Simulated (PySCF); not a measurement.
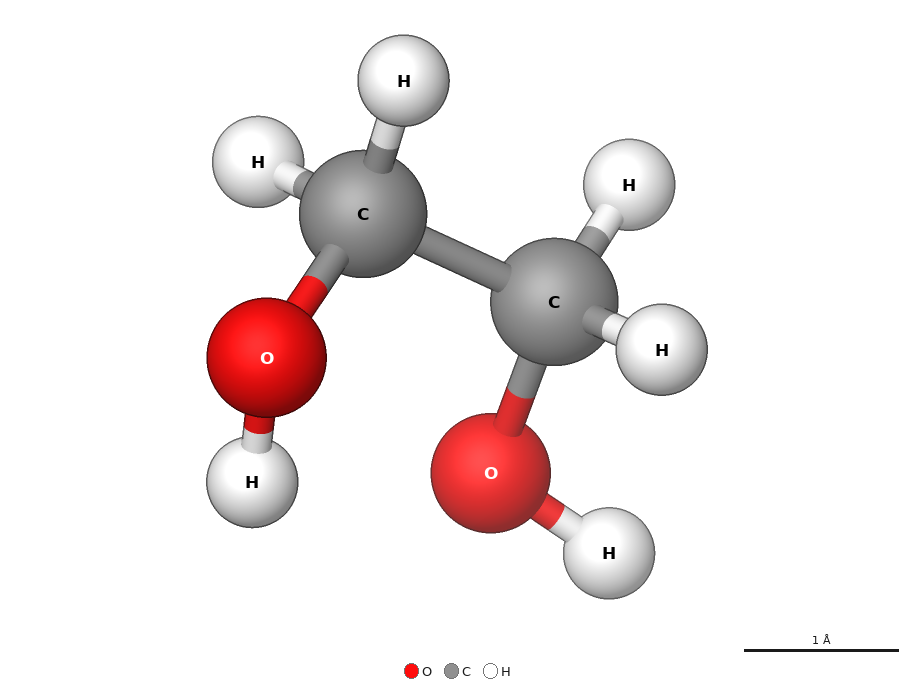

The picture shows a molecular structure as a ball-and-stick model. Every bond is drawn as one stick, whatever its order.

The geometry was computed by an optimisation with PBE0-D3(BJ)/def2-TZVP. No frequency run is at hand to confirm it as a minimum.

### Give the formula.

C₂H₆O₂, 10 atoms: 2 carbon, 6 hydrogen and 2 oxygen.

### Give the symmetry (Schoenflies symbol).

C1.

### Does it have rings?

It has no ring.

### Count the bonded pairs by element.

4 C–H, 2 C–O, 2 O–H, 1 C–C.

The PBE0-D3(BJ)/def2-TZVP geometry optimisation behind this (10 atoms in its input) took 66 s of wall time on one thread of Arm Neoverse V2, with a peak memory of 0.68 GiB. The host was shared with other jobs.
